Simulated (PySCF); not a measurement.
# C₄H₈BNSi: a tour of settings

Aim: see how C₄H₈BNSi (`B[SiH2]n1cccc1`) answers to the choice of functional, basis, grid and SCF options, and what happens with inputs that are wrong on purpose.

Programs: PySCF 2.14.0, with density-fitted response routines of our own. Each step states its level of theory. These are calculated values for one molecule in the gas phase, unless marked as measured. Atoms are numbered from 0 throughout.

## Step 1: The molecule as given

15 atoms, charge 0, multiplicity 1; geometry from: GFN2-xTB.

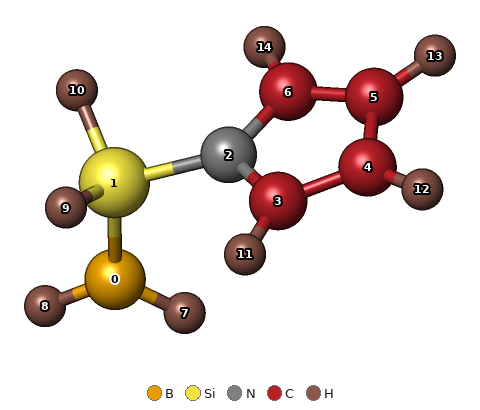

As it starts; boron amber, silicon yellow, nitrogen grey, carbon red, hydrogen brown, atoms numbered.

## Step 2: Spin-spin couplings: revPBE/IGLO-II

Job settings and geometry (Å):

```
{"job": {"kind": "j", "xc": "revPBE", "basis": "IGLO-II"}, "charge": 0, "multiplicity": 1}
B     -2.636771     0.735706    -0.525814
Si    -1.510068    -0.819882    -0.133215
N      0.185111    -0.375463     0.079225
C      1.113662    -0.233540    -0.914404
C      2.266725     0.273728    -0.396070
C      2.043078     0.463692     0.987112
C      0.765793     0.061750     1.237428
H     -2.198709     1.817808    -0.600584
H     -3.787464     0.617514    -0.696730
H     -1.443503    -1.850656    -1.186454
H     -1.815470    -1.536077     1.119863
H      0.875924    -0.517362    -1.921194
H      3.172650     0.484052    -0.930627
H      2.747611     0.844735     1.700629
H      0.217018     0.041984     2.158921
```

Method: revPBE/IGLO-II indirect spin-spin coupling, non-relativistic, gas phase.

The run is started by

```bash
$ OMP_NUM_THREADS=1 python probes_run.py task.json out
```

The driver reads the jobs from task.json and runs them one after another.

What it wrote:

```text
coarse grid: 13080 points
cycle   1  E = -526.1284422374  dE =  8.097e-01  |g| = 5.562e-01  |ddm| = 3.264e+00
cycle   2  E = -525.0908449136  dE =  1.038e+00  |g| = 1.545e+00  |ddm| = 1.951e+00
cycle   3  E = -526.1490746973  dE = -1.058e+00  |g| = 4.073e-01  |ddm| = 1.850e+00
cycle   4  E = -526.2055569857  dE = -5.648e-02  |g| = 1.249e-01  |ddm| = 4.681e-01
cycle   5  E = -526.2085847811  dE = -3.028e-03  |g| = 1.073e-01  |ddm| = 2.097e-01
cycle   6  E = -526.2113534528  dE = -2.769e-03  |g| = 4.098e-02  |ddm| = 1.065e-01
cycle   7  E = -526.2117238937  dE = -3.704e-04  |g| = 1.375e-02  |ddm| = 3.423e-02
cycle   8  E = -526.2117657336  dE = -4.184e-05  |g| = 3.431e-03  |ddm| = 1.294e-02
cycle   9  E = -526.2117692473  dE = -3.514e-06  |g| = 6.108e-04  |ddm| = 4.385e-03
final grid: 121936 points
cycle  10  E = -526.2035765991  dE = -1.331e-04  |g| = 1.023e-02  |ddm| = 3.656e-02
cycle  11  E = -526.2035432255  dE =  3.337e-05  |g| = 1.499e-02  |ddm| = 2.129e-02
cycle  12  E = -526.2036015035  dE = -5.828e-05  |g| = 2.118e-03  |ddm| = 1.475e-02
cycle  13  E = -526.2036025731  dE = -1.070e-06  |g| = 7.703e-04  |ddm| = 2.568e-03
cycle  14  E = -526.2036027102  dE = -1.370e-07  |g| = 3.318e-04  |ddm| = 8.293e-04
cycle  15  E = -526.2036027355  dE = -2.531e-08  |g| = 1.110e-04  |ddm| = 3.691e-04
cycle  16  E = -526.2036027393  dE = -3.867e-09  |g| = 1.874e-05  |ddm| = 1.244e-04
cycle  17  E = -526.2036027394  dE = -6.810e-11  |g| = 8.334e-06  |ddm| = 2.165e-05
converged SCF energy = -526.2036027394

Indirect spin-spin couplings (Hz)
  i      j    bonds     total        FC       PSO       DSO        SD
  0 B    1 Si   1    -82.241   -82.574     1.365    -0.071    -0.961
  0 B    2 N    2     -1.322    -1.279    -0.007    -0.001    -0.035
  0 B    3 C    3     -0.052     0.033    -0.011    -0.022    -0.051
  0 B    6 C    3     -0.051     0.034    -0.011    -0.022    -0.052
  0 B    7 H    1    118.847   120.553    -2.737     0.379     0.652
  0 B    8 H    1    108.753   110.423    -2.672     0.345     0.657
  0 B    9 H    2      9.211     9.350     0.185    -0.388     0.063
  0 B   10 H    2      9.220     9.358     0.185    -0.387     0.064
  0 B   11 H    4     -0.186    -0.152    -0.010    -0.046     0.022
  0 B   12 H    5     -0.201    -0.148     0.182    -0.241     0.006
  0 B   13 H    5     -0.201    -0.148     0.181    -0.241     0.006
  0 B   14 H    4     -0.187    -0.153    -0.011    -0.045     0.022
  1 Si   2 N    1      9.683    10.261    -1.309     0.058     0.674
  1 Si   3 C    2     -3.969    -4.093     0.098     0.020     0.007
  1 Si   4 C    3     -3.753    -3.549    -0.200     0.063    -0.067
  1 Si   5 C    3     -3.749    -3.545    -0.200     0.063    -0.067
  1 Si   6 C    2     -3.961    -4.085     0.097     0.020     0.007
  1 Si   7 H    2     -5.413    -5.520     0.106     0.090    -0.090
  1 Si   8 H    2    -12.043   -12.118     0.115     0.093    -0.133
  1 Si   9 H    1   -166.136  -166.441     0.805    -0.281    -0.219
  1 Si  10 H    1   -166.029  -166.334     0.805    -0.281    -0.218
  1 Si  11 H    3     -2.784    -2.821     0.014    -0.010     0.033
  1 Si  12 H    4     -0.993    -0.954    -0.274     0.257    -0.023
  1 Si  13 H    4     -0.993    -0.953    -0.274     0.257    -0.023
  1 Si  14 H    3     -2.778    -2.815     0.014    -0.010     0.033
  2 N    3 C    1     -8.151   -10.990     3.116    -0.131    -0.146
  2 N    4 C    2     -3.342    -3.278     0.241    -0.006    -0.299
  2 N    5 C    2     -3.343    -3.279     0.241    -0.006    -0.299
  2 N    6 C    1     -8.137   -10.977     3.116    -0.131    -0.146
  2 N    7 H    3     -0.518    -0.508     0.032    -0.056     0.014
  2 N    8 H    3     -3.293    -3.314    -0.059     0.094    -0.014
  2 N    9 H    2     -2.713    -2.740     0.042    -0.015    -0.000
  2 N   10 H    2     -2.707    -2.734     0.042    -0.015    -0.000
  2 N   11 H    2     -6.155    -6.635     0.413     0.067     0.001
  2 N   12 H    3     -4.481    -4.564    -0.113     0.213    -0.018
  2 N   13 H    3     -4.479    -4.561    -0.112     0.213    -0.018
  2 N   14 H    2     -6.155    -6.635     0.413     0.067     0.001
  3 C    4 C    1     67.658    73.817    -6.419     0.260         -
  3 C    5 C    2      4.836     4.922    -0.092     0.005         -
  3 C    6 C    2      5.950     6.282    -0.330    -0.001         -
  3 C    8 H    4     -0.153    -0.112     0.141    -0.182         -
  3 C    9 H    3      1.499     1.524    -0.141     0.116         -
  3 C   10 H    3      4.240     4.372     0.255    -0.387         -
  3 C   11 H    1    161.947   160.704     0.117     1.126         -
  3 C   12 H    2      8.799     9.936    -0.744    -0.393         -
  3 C   13 H    3      7.910     8.083     0.404    -0.577         -
  3 C   14 H    3      7.102     7.314     0.411    -0.622         -
  4 C    5 C    1     49.210    53.907    -4.941     0.244         -
  4 C    6 C    2      4.839     4.926    -0.092     0.005         -
  4 C    9 H    4      0.269     0.306     0.190    -0.227         -
  4 C   10 H    4      0.396     0.482     0.221    -0.307         -
  4 C   11 H    2      7.605     8.639    -0.575    -0.458         -
  4 C   12 H    1    154.864   153.606     0.316     0.942         -
  4 C   13 H    2      3.482     4.350    -0.472    -0.395         -
  4 C   14 H    3      7.152     7.376     0.365    -0.589         -
  5 C    6 C    1     67.648    73.808    -6.419     0.260         -
  5 C    9 H    4      0.402     0.488     0.221    -0.307         -
  5 C   10 H    4      0.271     0.308     0.190    -0.227         -
  5 C   11 H    3      7.152     7.376     0.365    -0.590         -
  5 C   12 H    2      3.488     4.355    -0.471    -0.396         -
  5 C   13 H    1    154.854   153.597     0.315     0.942         -
  5 C   14 H    2      7.602     8.637    -0.576    -0.458         -
  6 C    8 H    4     -0.152    -0.111     0.141    -0.182         -
  6 C    9 H    3      4.250     4.382     0.255    -0.388         -
  6 C   10 H    3      1.497     1.521    -0.141     0.116         -
  6 C   11 H    3      7.107     7.319     0.411    -0.622         -
  6 C   12 H    3      7.909     8.082     0.404    -0.577         -
  6 C   13 H    2      8.804     9.941    -0.743    -0.394         -
  6 C   14 H    1    161.972   160.729     0.117     1.126         -
  7 H    8 H    2     -8.262    -7.819     1.545    -1.988         -
  7 H    9 H    3      1.418     1.720     1.115    -1.417         -
  7 H   10 H    3      1.378     1.680     1.112    -1.413         -
  8 H    9 H    3     -2.488    -2.347     0.550    -0.691         -
  8 H   10 H    3     -2.493    -2.352     0.551    -0.693         -
  9 H   10 H    2     -8.588    -8.101     1.082    -1.568         -
  9 H   11 H    4      0.347     0.155    -1.170     1.362         -
  9 H   12 H    5     -0.473    -0.381     0.771    -0.863         -
  9 H   13 H    5      0.511     0.680     1.067    -1.236         -
  9 H   14 H    4     -0.403    -0.071     1.182    -1.514         -
 10 H   11 H    4     -0.403    -0.071     1.181    -1.513         -
 10 H   12 H    5      0.510     0.679     1.067    -1.236         -
 10 H   13 H    5     -0.476    -0.384     0.771    -0.863         -
 10 H   14 H    4      0.342     0.151    -1.168     1.360         -
 11 H   12 H    3      2.832     3.129     0.739    -1.036         -
 11 H   13 H    4      0.658     0.878     1.988    -2.209         -
 11 H   14 H    4      1.412     1.618     2.125    -2.330         -
 12 H   13 H    3      3.485     3.747     0.727    -0.989         -
 12 H   14 H    4      0.658     0.878     1.988    -2.208         -
 13 H   14 H    3      2.832     3.129     0.739    -1.036         -
```

Wall time 36 s (1 thread of Intel Xeon Platinum 8488C, shared host); peak memory 0.72 GiB.

A choice of the couplings up to four bonds, sorted by the number of bonds, with means over like pairs; isotopes 11B, 13C, 1H, 15N, 29Si:

```csv
pair,bonds,J (Hz),Fermi contact (Hz),dihedral (°)
Si1–H9,1,-166.1,-166.4,–
C3–H11,1,162.0,160.7,–
C4–H12,1,154.9,153.6,–
B0–H7,1,113.8,115.5,–
B0–Si1,1,-82.2,-82.6,–
C3–C4,1,67.7,73.8,–
C4–C5,1,49.2,53.9,–
Si1–N2,1,9.7,10.3,–
N2–C3,1,-8.1,-11.0,–
B0–H9,2,9.2,9.4,–
C3–H12,2,8.8,9.9,–
Si1–H7,2,-8.7,-8.8,–
H9–H10,2,-8.6,-8.1,–
H7–H8,2,-8.3,-7.8,–
C4–H11,2,7.6,8.6,–
N2–H11,2,-6.2,-6.6,–
C3–C6,2,6.0,6.3,–
C3–C5,2,4.8,4.9,–
C3–H13,3,7.9,8.1,180
C4–H14,3,7.2,7.4,180
C3–H14,3,7.1,7.3,-180
N2–H12,3,-4.5,-4.6,179
Si1–C4,3,-3.8,-3.5,173
H12–H13,3,3.5,3.7,0
C3–H9,3,2.9,2.9,–
H11–H12,3,2.8,3.1,0
Si1–H11,3,-2.8,-2.8,-8
H11–H14,4,1.4,1.6,–
```

Means hide unlike values in this fixed geometry: Si1–H7 from -12.0 to -5.4 Hz. They hold only if the pairs exchange fast.

The spin-dipole term was solved for some atoms only; pairs without it lack that part.

Quadrupole couplings from the field gradients of the same density:

```csv
atom,isotope,eQq/h (MHz),η
B0,11B,6.235,0.05
N2,14N,-1.961,0.78
```

## Step 3: Shielding tensors: BP86/IGLO-II

Same as in step 2 but for these lines:

```diff
@@ -1,2 +1,2 @@
-{"job": {"kind": "j", "xc": "revPBE", "basis": "IGLO-II"}, "charge": 0, "multiplicity": 1}
+{"job": {"kind": "nmr", "xc": "BP86", "basis": "IGLO-II", "pop": true, "scf": {"diis": false, "max_cycle": 87}}, "charge": 0, "multiplicity": 1}
 B     -2.636771     0.735706    -0.525814
```

With the program's defaults for keys left out, this is: GIAO BP86/IGLO-II NMR shielding, non-relativistic, gas phase.

What it wrote:

```text
final grid: 121936 points
cycle   1  E = -526.2727939296  dE =  8.079e-01  |g| = 5.619e-01  |ddm| = 3.267e+00
cycle   2  E = -525.2206097731  dE =  1.052e+00  |g| = 1.556e+00  |ddm| = 1.959e+00
cycle   3  E = -503.7582650414  dE =  2.146e+01  |g| = 6.403e+00  |ddm| = 1.271e+01
cycle   4  E = -372.5461323287  dE =  1.312e+02  |g| = 1.497e+01  |ddm| = 3.584e+01
cycle   5  E = -274.5547051908  dE =  9.799e+01  |g| = 1.977e+01  |ddm| = 3.706e+01
cycle   6  E = -22.8342461631  dE =  2.517e+02  |g| = 3.594e+01  |ddm| = 2.815e+01
cycle   7  E = -185.5385829912  dE = -1.627e+02  |g| = 2.966e+01  |ddm| = 2.800e+01
cycle   8  E = -18.0480848912  dE =  1.675e+02  |g| = 3.694e+01  |ddm| = 2.966e+01
cycle   9  E = -173.4690394963  dE = -1.554e+02  |g| = 3.021e+01  |ddm| = 2.975e+01
cycle  10  E = -15.2143701473  dE =  1.583e+02  |g| = 3.715e+01  |ddm| = 2.989e+01
[... 67 cycles left out ...]
cycle  78  E = -15.2138951820  dE =  1.569e+02  |g| = 3.716e+01  |ddm| = 2.981e+01
cycle  79  E = -172.1274374508  dE = -1.569e+02  |g| = 3.012e+01  |ddm| = 2.981e+01
cycle  80  E = -15.2138951820  dE =  1.569e+02  |g| = 3.716e+01  |ddm| = 2.981e+01
cycle  81  E = -172.1274374508  dE = -1.569e+02  |g| = 3.012e+01  |ddm| = 2.981e+01
cycle  82  E = -15.2138951820  dE =  1.569e+02  |g| = 3.716e+01  |ddm| = 2.981e+01
cycle  83  E = -172.1274374508  dE = -1.569e+02  |g| = 3.012e+01  |ddm| = 2.981e+01
cycle  84  E = -15.2138951820  dE =  1.569e+02  |g| = 3.716e+01  |ddm| = 2.981e+01
cycle  85  E = -172.1274374508  dE = -1.569e+02  |g| = 3.012e+01  |ddm| = 2.981e+01
cycle  86  E = -15.2138951820  dE =  1.569e+02  |g| = 3.716e+01  |ddm| = 2.981e+01
cycle  87  E = -172.1274374508  dE = -1.569e+02  |g| = 3.012e+01  |ddm| = 2.981e+01
SCF not converged, last energy = -172.1274374508
```

It took 2.2 min on 1 thread of Intel Xeon Platinum 8488C, shared host; peak memory 0.55 GiB.

**What went wrong.** The SCF swings between two densities 156.91 Eh apart: plain iteration without DIIS overshoots. The remedy is to turn DIIS on. Numbers printed on the way are no properties of the molecule.

(Part 1 of 2 ends here.)
